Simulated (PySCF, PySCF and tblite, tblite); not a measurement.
# C4H11O+: a path driven as rotation about a bond, and NMR exchange, part 2 of 2

PySCF and tblite. Atoms count from 0.

## 9. Shieldings, saddle of leg 1: PBE0/pcSseg-1

Job settings and geometry (Å):

```
{"job": {"kind": "nmr", "xc": "PBE0", "basis": "pcSseg-1", "pop": false}, "charge": 1, "multiplicity": 1}
C      1.865504    -0.379030    -0.155158
C      0.854561     0.724748    -0.096066
O     -0.571619     0.246464    -0.175707
C     -1.505170     0.888728     0.732968
C     -0.885269    -1.120403    -0.558411
H      1.892395    -0.896349    -1.123214
H      1.750716    -1.106955     0.659776
H      2.849208     0.098690    -0.024739
H      0.898459     1.263772     0.858708
H      0.939415     1.436043    -0.928742
H     -1.301087     1.964347     0.694059
H     -2.513310     0.685895     0.355352
H     -1.366908     0.485508     1.746325
H     -0.267422    -1.369504    -1.425276
H     -0.696420    -1.799417     0.283539
H     -1.943053    -1.122536    -0.843413
```

The log of the run:

```text
coarse grid: 12256 points
cycle   1  E = -233.5933229570  dE =  5.389e-01  |g| = 2.893e-01  |ddm| = 3.113e+00
cycle   2  E = -233.5993332536  dE = -6.010e-03  |g| = 2.357e-01  |ddm| = 4.523e-01
cycle   3  E = -233.6120422486  dE = -1.271e-02  |g| = 3.932e-02  |ddm| = 1.849e-01
cycle   4  E = -233.6123907288  dE = -3.485e-04  |g| = 5.731e-03  |ddm| = 2.713e-02
cycle   5  E = -233.6123969743  dE = -6.246e-06  |g| = 1.729e-03  |ddm| = 5.709e-03
final grid: 115136 points
cycle   6  E = -233.6548710256  dE = -2.803e-05  |g| = 1.398e-02  |ddm| = 2.443e-02
cycle   7  E = -233.6548411322  dE =  2.989e-05  |g| = 1.951e-02  |ddm| = 1.609e-02
cycle   8  E = -233.6549081548  dE = -6.702e-05  |g| = 1.990e-03  |ddm| = 9.242e-03
cycle   9  E = -233.6549090197  dE = -8.650e-07  |g| = 9.354e-05  |ddm| = 1.378e-03
cycle  10  E = -233.6549090213  dE = -1.549e-09  |g| = 4.511e-05  |ddm| = 1.102e-04
cycle  11  E = -233.6549090217  dE = -4.218e-10  |g| = 1.312e-05  |ddm| = 3.712e-05
converged SCF energy = -233.6549090217

GIAO shielding tensors (ppm)
atom      isotropic    diamagn.    paramagn.     s11        s22        s33       span
  0 C      171.261     250.126     -78.865    156.623    175.544    181.616     24.993
  1 C       89.498     250.490    -160.991     26.206     69.663    172.626    146.420
  2 O      319.252     404.607     -85.355    224.250    346.745    386.762    162.512
  3 C      107.964     248.616    -140.651     57.768     82.623    183.502    125.734
  4 C      116.415     250.013    -133.598     79.901     87.086    182.256    102.355
  5 H       29.327      29.708      -0.381     25.148     27.688     35.145      9.997
  6 H       29.360      30.282      -0.922     25.285     27.868     34.926      9.641
  7 H       29.324      26.610       2.714     24.996     25.841     37.134     12.138
  8 H       26.824      31.932      -5.108     21.621     27.688     31.163      9.542
  9 H       26.090      30.449      -4.359     21.307     26.004     30.960      9.653
 10 H       26.942      28.980      -2.038     23.401     24.270     33.154      9.754
 11 H       27.136      28.661      -1.525     23.494     24.575     33.340      9.846
 12 H       26.923      29.674      -2.752     23.741     24.103     32.923      9.182
 13 H       26.861      30.595      -3.734     22.354     25.578     32.651     10.297
 14 H       27.211      30.694      -3.483     23.578     25.022     33.032      9.455
 15 H       27.268      29.428      -2.159     23.619     25.025     33.162      9.543
```

It took 9.7 s on 1 thread of INTEL XEON PLATINUM 8581C at 2.30GHz, shared host; peak memory 0.71 GiB.

This run: HOMO -14.21 eV, LUMO -4.18 eV.

## 10. Shieldings, end: PBE0/pcSseg-1

Job settings and geometry (Å):

```
{"job": {"kind": "nmr", "xc": "PBE0", "basis": "pcSseg-1", "pop": false}, "charge": 1, "multiplicity": 1}
C      1.903064    -0.196121    -0.571653
C      0.876308     0.451229     0.306582
O     -0.509893     0.138804    -0.155167
C     -1.527215     1.076004     0.300717
C     -0.908834    -1.259951    -0.085457
H      1.750102     0.062559    -1.629386
H      1.955042    -1.287397    -0.455395
H      2.884177     0.202659    -0.270372
H      0.925929     0.138569     1.361681
H      0.916578     1.545487     0.245902
H     -1.190138     2.076618     0.010155
H     -2.453046     0.818748    -0.224829
H     -1.644302     0.987914     1.390316
H     -0.139044    -1.841234    -0.600537
H     -1.005918    -1.557493     0.968648
H     -1.862383    -1.341748    -0.617879
```

The log of the run:

```text
coarse grid: 12256 points
cycle   1  E = -233.5982324261  dE =  5.459e-01  |g| = 2.976e-01  |ddm| = 3.108e+00
cycle   2  E = -233.6043477401  dE = -6.115e-03  |g| = 2.440e-01  |ddm| = 4.792e-01
cycle   3  E = -233.6181097233  dE = -1.376e-02  |g| = 4.204e-02  |ddm| = 2.004e-01
cycle   4  E = -233.6184924329  dE = -3.827e-04  |g| = 9.874e-03  |ddm| = 2.970e-02
cycle   5  E = -233.6185018191  dE = -9.386e-06  |g| = 6.306e-03  |ddm| = 7.470e-03
cycle   6  E = -233.6185086897  dE = -6.871e-06  |g| = 4.780e-04  |ddm| = 3.391e-03
final grid: 115136 points
cycle   7  E = -233.6597191309  dE = -2.231e-05  |g| = 1.298e-02  |ddm| = 2.171e-02
cycle   8  E = -233.6596914064  dE =  2.772e-05  |g| = 1.842e-02  |ddm| = 1.484e-02
cycle   9  E = -233.6597505996  dE = -5.919e-05  |g| = 1.852e-03  |ddm| = 8.692e-03
cycle  10  E = -233.6597513602  dE = -7.606e-07  |g| = 7.660e-05  |ddm| = 1.294e-03
cycle  11  E = -233.6597513612  dE = -9.989e-10  |g| = 4.187e-05  |ddm| = 9.201e-05
cycle  12  E = -233.6597513616  dE = -3.796e-10  |g| = 1.242e-05  |ddm| = 3.500e-05
converged SCF energy = -233.6597513616

GIAO shielding tensors (ppm)
atom      isotropic    diamagn.    paramagn.     s11        s22        s33       span
  0 C      170.822     248.409     -77.587    154.800    174.316    183.351     28.550
  1 C       90.302     252.410    -162.109     31.972     69.473    169.460    137.488
  2 O      293.930     403.858    -109.929    232.954    297.894    350.941    117.987
  3 C      106.661     249.010    -142.349     57.942     78.013    184.028    126.086
  4 C      114.482     250.795    -136.313     74.924     84.867    183.656    108.733
  5 H       29.341      29.145       0.196     25.171     27.240     35.613     10.442
  6 H       29.314      29.475      -0.161     24.976     28.227     34.739      9.763
  7 H       29.272      26.584       2.688     24.961     25.877     36.978     12.017
  8 H       26.882      32.011      -5.129     22.549     27.013     31.083      8.534
  9 H       26.838      31.984      -5.145     21.765     27.556     31.194      9.429
 10 H       26.932      29.354      -2.422     23.323     24.413     33.060      9.737
 11 H       26.956      28.827      -1.871     23.360     24.296     33.212      9.852
 12 H       27.016      29.328      -2.312     23.841     24.322     32.886      9.045
 13 H       26.653      30.827      -4.174     21.929     26.024     32.006     10.077
 14 H       27.564      30.281      -2.718     24.509     24.717     33.464      8.955
 15 H       27.170      29.607      -2.436     23.602     24.703     33.207      9.605
```

Run time: 10 s. Hardware: 1 thread of INTEL XEON PLATINUM 8581C at 2.30GHz, shared host; peak memory 0.71 GiB.

This run: HOMO -14.66 eV, LUMO -4.22 eV.

## 11. The path in numbers

Job settings and geometry (Å):

```
{"job": {"smiles": "CC[O+](C)C", "charge": 1, "mult": 1, "motion": "rotation", "what": "single bond", "atoms": [1, 2], "drives": [{"terms": [["t", [0, 1, 2, 3], 0.16666666666666666], ["t", [0, 1, 2, 4], 0.16666666666666666], ["t", [8, 1, 2, 3], 0.16666666666666666], ["t", [8, 1, 2, 4], 0.16666666666666666], ["t", [9, 1, 2, 3], 0.16666666666666666], ["t", [9, 1, 2, 4], 0.16666666666666666]], "by": 120, "n": 8}], "study": "path", "level": {"kind": "nmr", "xc": "PBE0", "basis": "pcSseg-1"}, "fields": [200, 300, 800], "first": 1, "seed": 965, "refine": {"xc": "PBE0", "basis": "def2-SVP"}, "kind": "path"}, "charge": 1, "multiplicity": 1}
C      1.688678    -0.200237     0.342618
C      0.782509     0.718728    -0.447785
O     -0.652505     0.403787    -0.377241
C     -1.209340     0.547122     0.946459
C     -0.990242    -0.875690    -0.953141
H      1.640696    -1.227306    -0.009069
H      1.476874    -0.169968     1.408023
H      2.710914     0.142678     0.204692
H      0.867014     1.749982    -0.097235
H      1.029205     0.692970    -1.511717
H     -0.921133     1.521257     1.338910
H     -2.294883     0.510417     0.855511
H     -0.871611    -0.242431     1.619306
H     -0.542507    -0.937899    -1.943951
H     -0.646499    -1.705632    -0.334127
H     -2.074768    -0.918834    -1.052664
```

The log of the run:

```text
stationary points (kcal/mol above the start)
  n  kind          group   xTB      DFT    lowest mode
  0  minimum      Cs       0.00     0.00      77.4
  1  saddle       C1       3.84     3.33    -124.3
  2  minimum      C1       0.35     0.32      75.0

GFN2-xTB energies: T/K, barrier G, reaction G (kcal/mol), k forward, k back (1/s)
 150.00     3.97     0.26   1.03e+07   1.25e+07
 200.00     4.09     0.25   2.83e+08   2.66e+08
 250.00     4.23     0.24    2.1e+09   1.69e+09
 298.15     4.37     0.22   7.78e+09   5.65e+09
 350.00     4.54     0.21   2.15e+10   1.44e+10
 400.00     4.70     0.19   4.49e+10   2.85e+10
 500.00     5.06     0.16   1.28e+11   7.53e+10

PBE0-D3(BJ)/def2-SVP energies: T/K, barrier G, reaction G (kcal/mol), k forward, k back (1/s)
 150.00     3.28     0.32   1.04e+08   1.51e+08
 200.00     3.40     0.31    1.6e+09   1.72e+09
 250.00     3.54     0.29   8.39e+09   7.53e+09
 298.15     3.68     0.28   2.48e+10   1.98e+10
 350.00     3.85     0.26   5.77e+10    4.2e+10
 400.00     4.02     0.25   1.07e+11   7.27e+10
 500.00     4.37     0.22   2.56e+11   1.59e+11

PBE0/pcSseg-1 + D3(BJ) energies: T/K, barrier G, reaction G (kcal/mol), k forward, k back (1/s)
 150.00     3.46     0.23   5.77e+07   6.17e+07
 200.00     3.58     0.21   1.03e+09    8.8e+08
 250.00     3.71     0.20    5.9e+09   4.41e+09
 298.15     3.86     0.18   1.85e+10   1.26e+10
 350.00     4.02     0.17   4.49e+10   2.86e+10
 400.00     4.19     0.15   8.56e+10    5.2e+10
 500.00     4.55     0.13   2.14e+11   1.22e+11
```

Barriers by level (kcal/mol; entropies in cal/(mol K)). Zero-point and thermal terms come from xTB in every row. ΔG‡ leaves symmetry out; the rate counts equivalent paths (a factor of 2); effective ΔG‡, where given, is the barrier that would give that rate by Eyring's equation alone:

| level | ΔE‡ | with zero-point | ΔH‡ | ΔS‡ | ΔG‡ (298 K) | ΔE of reaction | k at 298 K (1/s) | effective ΔG‡ |
| --- | --- | --- | --- | --- | --- | --- | --- | --- |
| GFN2-xTB | 3.84 | 3.77 | 3.22 | -3.8 | 4.37 | 0.36 | 7.8e+09 | 3.96 |
| PBE0-D3(BJ)/def2-SVP | 3.15 | 3.08 | 2.54 | -3.8 | 3.68 | 0.41 | 2.5e+10 | 3.27 |
| PBE0/pcSseg-1 + D3(BJ) | 3.33 | 3.26 | 2.71 | -3.8 | 3.86 | 0.32 | 1.8e+10 | 3.45 |

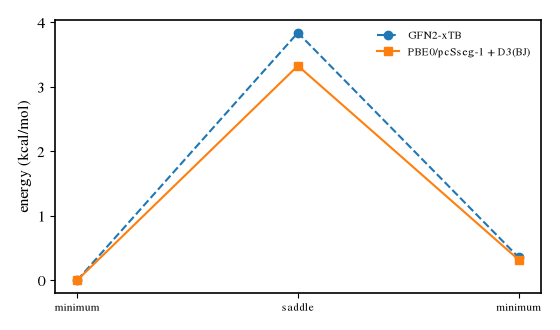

The xTB stationary points, at both levels.

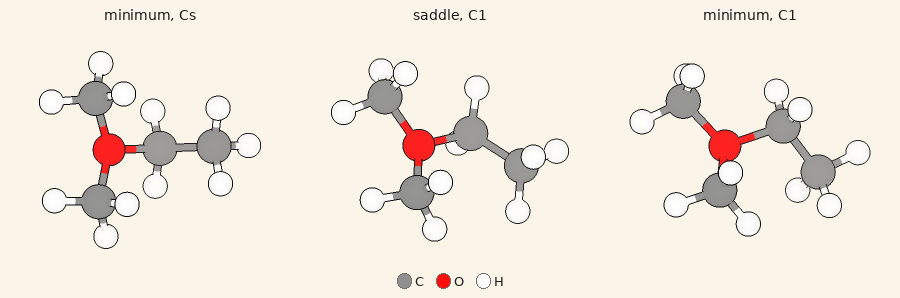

The stationary points in order.

Sites that the driver pairs across this motion, and where their lines would merge (no couplings; faster rotations or exchange between molecules can average them sooner):

| nucleus | sites: shielding (ppm) | proton frequency (MHz) | spread (Hz) | coalescence (K) | lines at 298 K |
| --- | --- | --- | --- | --- | --- |
| ¹³C | C3, C4: 111.5; C3 (end): 106.7; C4 (end): 114.5 | 800 | 1574 | 76 | 1 |
| ¹⁷O | O2: 303.0; O2 (end): 293.9 | 800 | 983 | 76 | – |
| ¹³C | C0: 175.6; C0 (end): 170.8 | 800 | 954 | 76 | – |
| ¹³C | C1: 88.3; C1 (end): 90.3 | 800 | 397 | 72 | – |
| ¹H | H8, H9: 26.60; H8 (end): 26.88; H9 (end): 26.84 | 800 | 222 | 70 | 1 |
| ¹H | H10, H11, H12 and 3 more: 27.04; H10, H11, H12 (end): 26.97; H13, H14, H15 (end): 27.13 | 800 | 129 | 67 | 1 |
| ¹H | H5, H6, H7: 29.44; H5, H6, H7 (end): 29.31 | 800 | 103 | 68 | – |

Rows that set an atom against itself at the end compare its shielding in the two forms.

Lines of quadrupolar nuclei are broad, so their coalescence could hardly be seen.

## 12. What came out

What follows sums up all 2 parts.

| quantity | value |
| --- | --- |
| barrier (PBE0/pcSseg-1 + D3(BJ)) | ΔE‡ 3.3, ΔG‡(298 K) 3.9 kcal/mol |
| barrier (GFN2-xTB) | ΔE‡ 3.8 kcal/mol |
| rate at 298 K | 1.8e+10 s⁻¹ |
| end of the path | 0.3 kcal/mol from the start |
| coalescence of ¹³C C3 | 76 K at 800 MHz |

What this shows: DFT puts the top 3.3 kcal/mol above the start (xTB: 3.8); the rate from the DFT barrier is 1.8e+10 s⁻¹ at 298 K. An error of 1.4 kcal/mol changes that rate tenfold. The ¹³C lines of C3 and its partners, 1574 Hz apart at 800 MHz, merge at 76 K, so by this path alone the exchange at 298 K is fast for them; other paths were not followed.

Hardware for the timed runs behind this: one thread of Intel Xeon Platinum 8581C. The machines were shared with other jobs.
